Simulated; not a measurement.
# CH₄MoO₂S₂ (SMILES C[O][Mo]([OH])(=[S])=[S]): what the fields show

Input

```
crystal:
  periodic: [false, false, false]
  atoms:
    - symbol: C
      position_ang: [-0.129454, -2.021234, -0.190551]
    - symbol: Mo
      position_ang: [-0.052650, 1.010538, 0.226343]
    - symbol: O
      position_ang: [0.175363, -0.678509, -0.427515]
    - symbol: O
      position_ang: [0.776014, 2.242786, -0.881418]
    - symbol: S
      position_ang: [-2.120423, 1.412134, 0.372336]
    - symbol: S
      position_ang: [0.752147, 1.102802, 2.176515]
    - symbol: H
      position_ang: [-1.222210, -2.169057, -0.178443]
    - symbol: H
      position_ang: [0.308776, -2.629399, -0.996761]
    - symbol: H
      position_ang: [0.291300, -2.344141, 0.776274]
    - symbol: H
      position_ang: [0.809523, 3.203785, -0.811512]
basis:
  gaussian: {orbitals: def2-SVPD}
hamiltonian: {xc: pbe0}
output: {forces: true, orbitals: {seedname: orbitals}}
```

Run with:

```sh
dft run input.yaml --threads 2 --pin off --max-ram 6090MiB --events-out events.jsonl --progress --plain --runs-dir runs
```

Geometry: PBE0-D4/def2-SVP; core potentials replace the inner electrons of Mo.

Computed with isolated molecule in a Gaussian basis; Kohn-Sham density functional theory, functional PBE0.

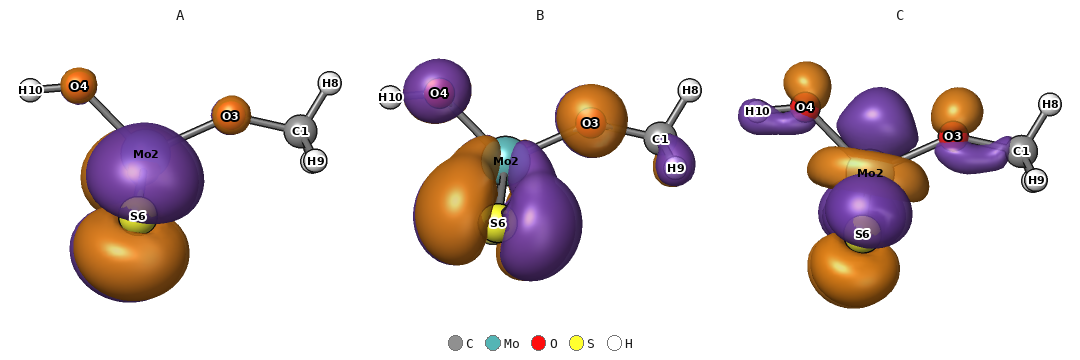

Figure 1. Three frontier orbitals at ±0.1 Å⁻³ᐟ² (orange and purple are the two phases), in no order.

### Which picture is the HOMO−1, the HOMO and the LUMO?

B is the HOMO−1 (−7.93 eV). It lies mainly on S6 (about 30 %), S5 (about 30 %), O3 (about 15 %), Mo2 (about 15 %) and O4 (about 10 %); largely a combination of lone pairs on S6, S5, O3 and O4. A is the HOMO (−7.05 eV). By Hirshfeld shares it lies mainly on S6 (about 45 %), S5 (about 45 %) and Mo2 (about 10 %); largely a combination of lone pairs on S6 and S5. C is the LUMO (−3.06 eV). By Hirshfeld shares it lies mainly on Mo2 (about 50 %), S5 (about 15 %) and S6 (about 15 %).

### What is the HOMO–LUMO gap?

3.99 eV between the orbital energies.

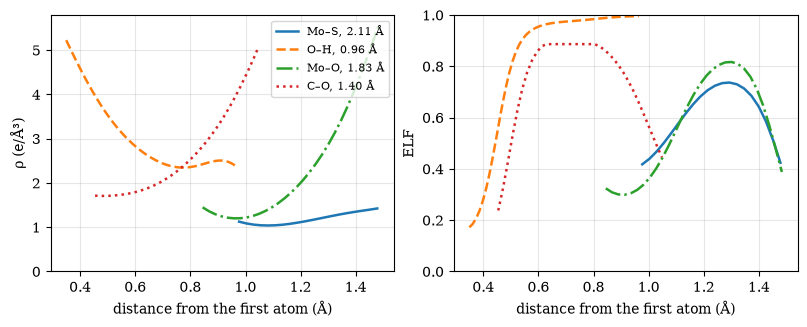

Figure 2. Electron density and electron localisation function along straight lines between neighbouring atoms. The curves leave out the atomic cores.

### Compare the contacts.

Mo–S (2.11 Å): ρ at the midpoint is about 1 e/Å³; the ELF peaks at about 0.75 in the valence shell of S, 0.8 Å from its nucleus, and is about 0.50 at the midpoint.
O–H (0.96 Å): ρ is about 3.7 e/Å³ halfway; the ELF climbs to about 1 towards the hydrogen, as it does in any bond to H (an ordinary covalent bond to hydrogen).
Mo–O (1.83 Å): the density is about 1.2 e/Å³ at the midpoint; the ELF peaks at about 0.80 in the valence shell of O, 0.5 Å from its nucleus, and drops to about 0.30 between the two atoms.
C–O (1.40 Å): ρ at the midpoint is about 2 e/Å³, with its minimum of 1.7 e/Å³ about 0.5 Å from C; the ELF peaks at about 0.90 between the atoms; a polar covalent bond.

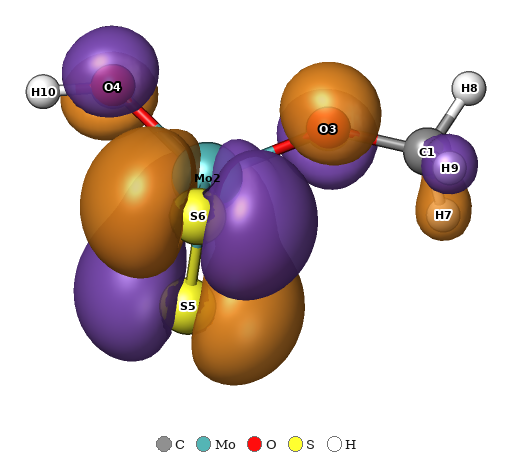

Figure 3. The HOMO−1 at ±0.1 Å⁻³ᐟ² (orange and purple are the two phases), seen at a tilt.

### What is the character of this orbital?

It lies mainly on S6 (about 30 %), S5 (about 30 %), O3 (about 15 %), Mo2 (about 15 %) and O4 (about 10 %); largely a combination of lone pairs on S6, S5, O3 and O4. Its energy is −7.93 eV.

Run time: the run behind this (10 atoms in its input) took 4.5 s on 2 threads of AMD EPYC 9R45 (Zen 5). The host was shared, and the program was a development build.
